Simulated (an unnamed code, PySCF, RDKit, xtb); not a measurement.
**C2H9ClSi2: from the formula to a structure**

Task: start from the formula C2H9ClSi2, draw up candidate structures, narrow them down in stages, and characterise the one that lies lowest at 298.15 K.

Plan: many cheap relaxations first (GFN2-xTB), then density-functional screening, relaxation at B3LYP-D3(BJ)/def2-SVP, vibrations and a final energy. The numbers are computed, not measured.

4 further runs of the same task are left out: 4 set aside as unsound or not needed.

## Step 1: Candidates

A program enumerates the bonding patterns with one Lewis structure each (two rings at most, one unusual centre or charged pair), with their diastereomers. O–O, O–halogen and N–halogen bonds and N–N–N chains are not drawn. That gives 18 candidates.

c027 C[SiH2][C@H]([SiH3])Cl; c070 C[SiH2]C[SiH2]Cl; c182 C[SiH](C)[SiH2]Cl; c241 CC[Si@H]([SiH3])Cl; c312 [SiH3]CC[SiH2]Cl; c328 [SiH3]C[SiH2]CCl; c387 CC[SiH2][SiH2]Cl; c451 [SiH3][SiH2]CCCl; c499 [SiH3]C([SiH3])CCl; c513 [SiH3]C[C@H]([SiH3])Cl; c542 C[SiH2][SiH2]CCl; c612 C[C@H]([SiH3])[SiH2]Cl; c713 C[Si@H](Cl)C[SiH3]; c889 C[Si@H]([SiH3])CCl; c919 C[Si](C)([SiH3])Cl; c954 C[C@H](Cl)[SiH2][SiH3]; c956 CC([SiH3])([SiH3])Cl; c966 C[SiH2][Si@H](C)Cl.

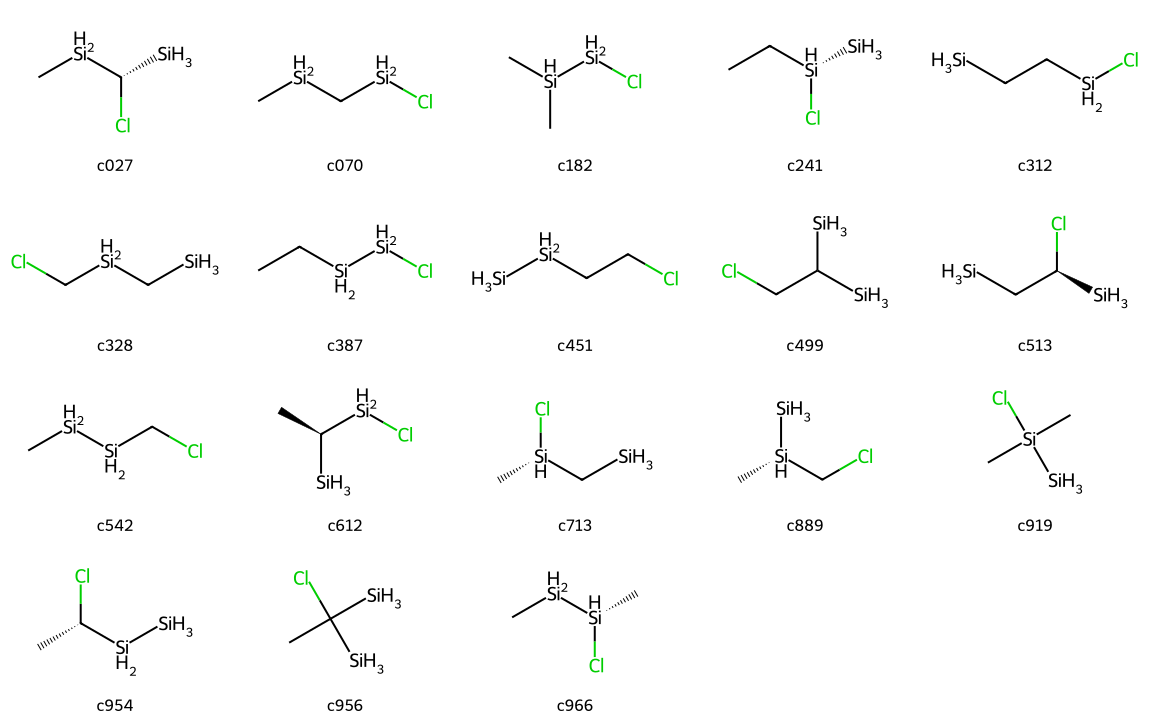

Structural formulas of the candidates.

Candidates are built by distance geometry, with a force field where one applies, in up to four conformers (letters a to d).

## Step 2: Cheap relaxation of all starts

All 51 starts are relaxed the same way. One of them, c451b (enumerated, embedded by distance geometry and MMFF94), in full:

start.xyz

```xyz
14
c451b
C     -0.245131    -0.918268    -0.581404
C     -1.319000     0.179133    -0.774950
Cl    -0.921348     1.675195     0.069967
Si     0.780689    -0.595982     2.718912
Si    -0.261726    -1.830103     1.056564
H      0.973480    -1.434200     3.922651
H     -0.018284     0.616694     3.079101
H      2.119811    -0.178179     2.305528
H      0.509206    -3.129638     0.904383
H     -1.586632    -2.186899     1.440940
H      0.745172    -0.513539    -0.762311
H     -0.384091    -1.639981    -1.370467
H     -1.403077     0.390374    -1.834027
H     -2.313371    -0.198624    -0.475980
```

Launch:

```console
$ xtb start.xyz --gfn 2 --opt
```

The log of the run, shortened:

```text
* xtb version 6.7.1
[...]
          :  # basis functions                  47          :
[...]
          :  # electrons                        32          :
[...]
          :  Hamiltonian                  GFN2-xTB          :
[...]
          :  net charge                          0          :
          :  unpaired electrons                  0          :
[...]
   *** convergence criteria satisfied after 15 iterations ***
[...]
   *** GEOMETRY OPTIMIZATION CONVERGED AFTER 22 ITERATIONS ***
[...]
   *** convergence criteria satisfied after 3 iterations ***
[...]
         ::                     SUMMARY                     ::
         :::::::::::::::::::::::::::::::::::::::::::::::::::::
         :: total energy             -16.862717635375 Eh    ::
         :: gradient norm              0.000474466578 Eh/a0 ::
         :: HOMO-LUMO gap              4.465733050358 eV    ::
         ::.................................................::
         :: SCC energy               -17.010466536867 Eh    ::
         :: -> isotropic ES            0.023034921647 Eh    ::
         :: -> anisotropic ES          0.003664566389 Eh    ::
         :: -> anisotropic XC          0.007315340543 Eh    ::
         :: -> dispersion             -0.010977033096 Eh    ::
         :: repulsion energy           0.147748901492 Eh    ::
         :: add. restraining           0.000000000000 Eh    ::
         :: total charge              -0.000000000000 e     ::
         :::::::::::::::::::::::::::::::::::::::::::::::::::::
[...]
        16        2.0000           -0.3703570             -10.0779 (HOMO)
        17                         -0.2062443              -5.6122 (LUMO)
[...]
          | TOTAL ENERGY              -16.862717635375 Eh   |
          | GRADIENT NORM               0.000474466578 Eh/α |
          | HOMO-LUMO GAP               4.465733050358 eV   |
           -------------------------------------------------
[...]
```

Hardware: 2 threads of Arm Neoverse V1, shared host.

## Step 3: What the search left

51 of the 51 relaxations converged. 51 distinct structures remain, the lowest 22 here:

| label | start | SMILES after | spin | energy (kcal/mol) |
| --- | --- | --- | --- | --- |
| c612c | drawn | C[C@H]([SiH3])[SiH2]Cl | singlet | 0.0 |
| c312c | drawn | [SiH3]CC[SiH2]Cl | singlet | 0.1 |
| c612b | drawn | C[C@H]([SiH3])[SiH2]Cl | singlet | 0.2 |
| c612a | drawn | C[C@H]([SiH3])[SiH2]Cl | singlet | 0.6 |
| c312b | drawn | [SiH3]CC[SiH2]Cl | singlet | 0.7 |
| c312a | drawn | [SiH3]CC[SiH2]Cl | singlet | 0.7 |
| c312d | drawn | [SiH3]CC[SiH2]Cl | singlet | 1.1 |
| c070b | drawn | C[SiH2]C[SiH2]Cl | singlet | 2.6 |
| c070c | drawn | C[SiH2]C[SiH2]Cl | singlet | 2.6 |
| c070a | drawn | C[SiH2]C[SiH2]Cl | singlet | 2.9 |
| c713c | drawn | C[Si@H](Cl)C[SiH3] | singlet | 3.5 |
| c713a | drawn | C[Si@H](Cl)C[SiH3] | singlet | 3.9 |
| c713b | drawn | C[Si@H](Cl)C[SiH3] | singlet | 3.9 |
| c387d | drawn | CC[SiH2][SiH2]Cl | singlet | 4.6 |
| c387c | drawn | CC[SiH2][SiH2]Cl | singlet | 5.0 |
| c387b | drawn | CC[SiH2][SiH2]Cl | singlet | 5.0 |
| c241b | drawn | CC[Si@H]([SiH3])Cl | singlet | 5.3 |
| c387a | drawn | CC[SiH2][SiH2]Cl | singlet | 5.4 |
| c241c | drawn | CC[Si@H]([SiH3])Cl | singlet | 5.6 |
| c241a | drawn | CC[Si@H]([SiH3])Cl | singlet | 6.1 |
| c182b | drawn | C[SiH](C)[SiH2]Cl | singlet | 8.2 |
| c182a | drawn | C[SiH](C)[SiH2]Cl | singlet | 8.6 |

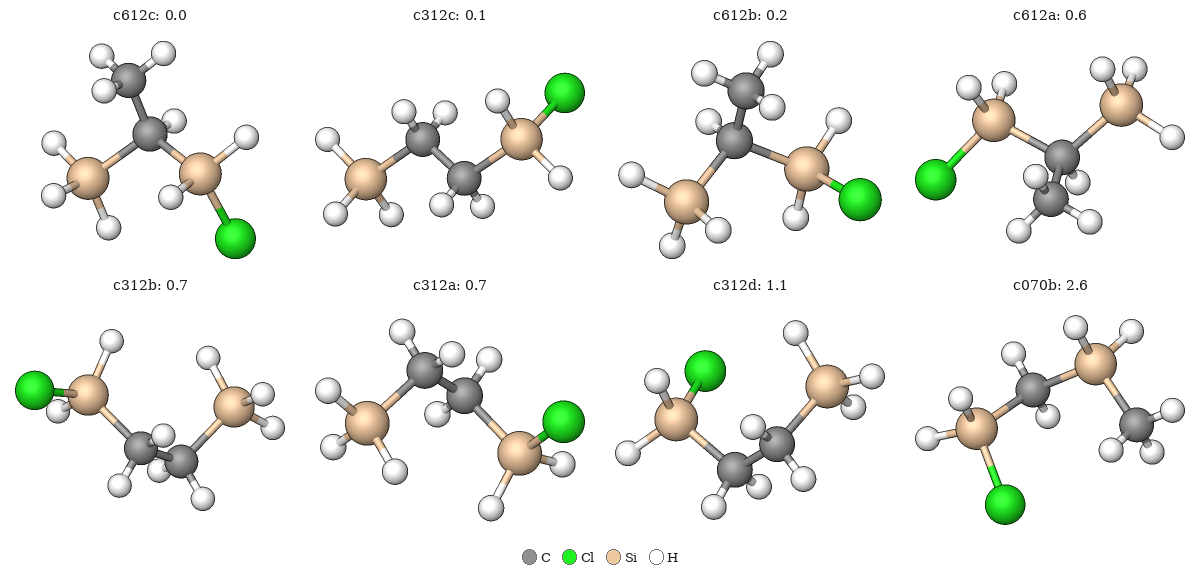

The 8 lowest minima that did not fall apart, with their GFN2-xTB energies in kcal/mol.

## Step 4: Single points on the low minima

A choice of the minima (the low ones first, few conformers of a pattern, up to a cap) and the lowest that fell apart get a single point at r2SCAN-D4/def2-SVP on the tight-binding geometry, and one at HF/STO-3G for comparison. The lowest singlets are also tried as triplets at the same geometry (label ending in t). Within 25 kcal/mol but not screened, among others: c612a, c312a, c312d, c070a, c713b, c387b, c387a, c241a, c966b, c919a. The first, c612c:

input.yaml

```yaml
basis:
  gaussian:
    orbitals: def2-SVP
crystal:
  periodic: [false, false, false]
  atoms:
    - {symbol: C, position_ang: [1.205390, 1.182639, -0.702373]}
    - {symbol: C, position_ang: [-0.105997, 0.997271, 0.064696]}
    - {symbol: Cl, position_ang: [-3.112914, 2.012879, 0.497281]}
    - {symbol: Si, position_ang: [-0.568012, -0.856545, 0.163033]}
    - {symbol: Si, position_ang: [-1.470474, 2.097348, -0.673549]}
    - {symbol: H, position_ang: [1.513654, 2.227295, -0.711282]}
    - {symbol: H, position_ang: [2.005858, 0.599343, -0.250315]}
    - {symbol: H, position_ang: [1.096147, 0.858267, -1.735153]}
    - {symbol: H, position_ang: [0.064577, 1.334892, 1.093830]}
    - {symbol: H, position_ang: [0.548672, -1.574629, 0.785296]}
    - {symbol: H, position_ang: [-0.774151, -1.365436, -1.195497]}
    - {symbol: H, position_ang: [-1.776123, -1.037122, 0.964523]}
    - {symbol: H, position_ang: [-1.042668, 3.496727, -0.716934]}
    - {symbol: H, position_ang: [-1.849875, 1.649223, -2.012273]}
scf:
  lower_state_search: "off"
hamiltonian:
  xc: r2scan
  dispersion: d4
```

Launch:

```console
$ dft run input.yaml --threads 2 --pin off --max-ram 4350MiB --events-out events.jsonl --progress --plain --runs-dir runs
```

The log of the run, shortened:

```text
Warning: RAYON_NUM_THREADS=2 ignored (pool sized by the plan → 2); use --threads N
Functional definition: r2SCAN
  name "r2SCAN"
[...]
1425 factors; their error is unknown
[...]
mean field -30485.91260072 eV, -1120.3366239829 hartree, gradient 2.8e-6 eV, S^2 0.000000; 0 other end points of the search recorded, 0 dependent functions left out
reference -30485.91261181 eV, -1120.3366243904 hartree; 33, 33 occupied and 94, 94 virtual orbitals, 1425 factors
Total energy: -30486.00775701 eV, -1120.3401209117 hartree
Checks for a lower state left out: stability, starts, cluster_reference, orbital_swaps, neighbouring_geometries, increment
```

Run time: 3.3 s. Hardware: 2 threads of Arm Neoverse V1, shared host; peak memory 0.16 GiB.

Relative energies in kcal/mol, each column from its lowest structure that stays in one piece:

```csv
label,SMILES,spin,GFN2-xTB,HF/STO-3G,r2SCAN-D4/def2-SVP
c713a,C[Si@H](Cl)C[SiH3],singlet,3.9,2.4,0.0
c713c,C[Si@H](Cl)C[SiH3],singlet,3.5,3.1,0.1
c070b,C[SiH2]C[SiH2]Cl,singlet,2.6,4.8,1.9
c070c,C[SiH2]C[SiH2]Cl,singlet,2.6,4.7,2.5
c966a,C[SiH2][Si@H](C)Cl,singlet,9.1,0.0,3.0
c966c,C[SiH2][Si@H](C)Cl,singlet,8.8,0.4,3.6
c182a,C[SiH](C)[SiH2]Cl,singlet,8.6,0.9,4.6
c182b,C[SiH](C)[SiH2]Cl,singlet,8.2,1.4,5.3
c241c,CC[Si@H]([SiH3])Cl,singlet,5.6,11.1,13.6
c241b,CC[Si@H]([SiH3])Cl,singlet,5.3,11.0,14.1
c612b,C[C@H]([SiH3])[SiH2]Cl,singlet,0.2,18.3,14.9
c612c,C[C@H]([SiH3])[SiH2]Cl,singlet,0.0,18.3,15.3
c387c,CC[SiH2][SiH2]Cl,singlet,5.0,12.7,16.4
c312c,[SiH3]CC[SiH2]Cl,singlet,0.1,16.6,16.8
c387d,CC[SiH2][SiH2]Cl,singlet,4.6,13.2,17.3
c312b,[SiH3]CC[SiH2]Cl,singlet,0.7,18.2,18.2
c713at,C[Si@H](Cl)C[SiH3],triplet,–,–,165.1
c070bt,C[SiH2]C[SiH2]Cl,triplet,–,–,168.3
```

Measured from c713a, GFN2-xTB misplaces c312b by 21 kcal/mol against r2SCAN-D4/def2-SVP, so minima dropped on its energies alone could hide the lowest isomer.

## Step 5: Relaxing the best candidates

6 candidates are relaxed at B3LYP-D3(BJ)/def2-SVP (chosen among the lowest in one piece). The first, c713a:

input.yaml

```yaml
crystal:
  periodic: [false, false, false]
  atoms:
    - {symbol: C, position_ang: [0.717934, 0.959784, 0.811401]}
    - {symbol: C, position_ang: [-0.087269, -1.228211, -1.280611]}
    - {symbol: Cl, position_ang: [-2.264231, -0.163104, 0.806330]}
    - {symbol: Si, position_ang: [-0.651240, 0.320630, -0.336322]}
    - {symbol: Si, position_ang: [1.302529, -0.961397, -2.549798]}
    - {symbol: H, position_ang: [1.012347, 0.206942, 1.538304]}
    - {symbol: H, position_ang: [0.390816, 1.835141, 1.365300]}
    - {symbol: H, position_ang: [1.602304, 1.237115, 0.246838]}
    - {symbol: H, position_ang: [-1.092724, 1.370593, -1.258384]}
    - {symbol: H, position_ang: [-0.947334, -1.657387, -1.796742]}
    - {symbol: H, position_ang: [0.236257, -1.986079, -0.565119]}
    - {symbol: H, position_ang: [0.869094, 0.009983, -3.555504]}
    - {symbol: H, position_ang: [1.612076, -2.236709, -3.201650]}
    - {symbol: H, position_ang: [2.502736, -0.462659, -1.874726]}
basis:
  gaussian:
    orbitals: def2-SVP
hamiltonian:
  xc: {name: B3LYP}
  dispersion: d3bj
relax:
  f_tol: 0.003
scf:
  lower_state_search: off
```

Launch:

```console
$ dft run input.yaml --threads 2 --pin off --max-ram 4350MiB --events-out events.jsonl --progress --plain --runs-dir runs
```

The log of the run, shortened:

```text
Warning: RAYON_NUM_THREADS=2 ignored (pool sized by the plan → 2); use --threads N
[...]
Functional definition: B3LYP
  name "B3LYP"
[...]
1331 factors; integrals over basis functions are off by at most 4.2e-4 eV
[...]
mean field -30491.73745036 eV, -1120.5506832588 hartree, gradient 2.0e-6 eV, S^2 0.000000; 0 other end points of the search recorded, 0 dependent functions left out
[...]
Atom 10 at     0.145472    -2.013592    -0.564249 Å, force     0.000379    -0.000219    -0.000183 eV/Å
Atom 11 at     1.025884     0.136540    -3.428034 Å, force     0.000141    -0.000454     0.000246 eV/Å
Atom 12 at     1.585369    -2.216822    -3.255951 Å, force    -0.000285     0.000401     0.000737 eV/Å
Atom 13 at     2.559475    -0.617794    -1.717665 Å, force    -0.000493    -0.000460    -0.000143 eV/Å
Dipole moment:     0.273803    -0.021306    -0.087849 e Å
Checks for a lower state left out: stability, starts, cluster_reference, orbital_swaps, neighbouring_geometries, increment
```

Wall time 44 s (2 threads of Arm Neoverse V1, shared host); peak memory 0.28 GiB.

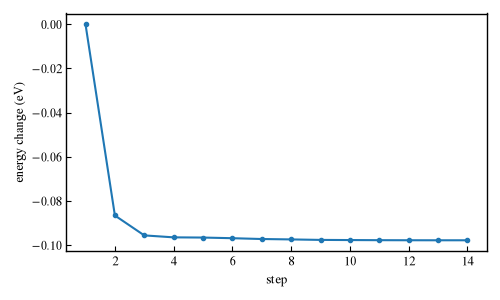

Energy along the run, all evaluated steps.

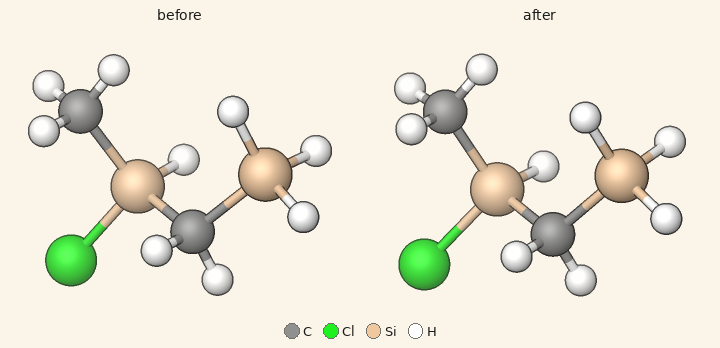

Before and after, at one scale.

After the run. Bond lengths: C1–Si4 1.872 Å, C2–Si4 1.875 Å, Cl3–Si4 2.095 Å, C2–Si5 1.889 Å, C1–H6 1.102 Å, C1–H7 1.101 Å, C1–H8 1.103 Å, Si4–H9 1.489 Å, C2–H10 1.104 Å, C2–H11 1.104 Å, Si5–H12 1.493 Å, Si5–H13 1.492 Å, Si5–H14 1.493 Å. Some angles: C1–Si4–C2 112.0°, C1–Si4–Cl3 108.3°, C2–Si4–Cl3 108.5°, Si4–C2–Si5 115.9°, C1–Si4–H9 111.0°, C2–Si4–H9 110.1°, Cl3–Si4–H9 106.8°, Si4–C1–H6 110.6°, Si4–C1–H7 110.9°, Si4–C1–H8 110.6°.

(Part 1 of 3 ends here.)
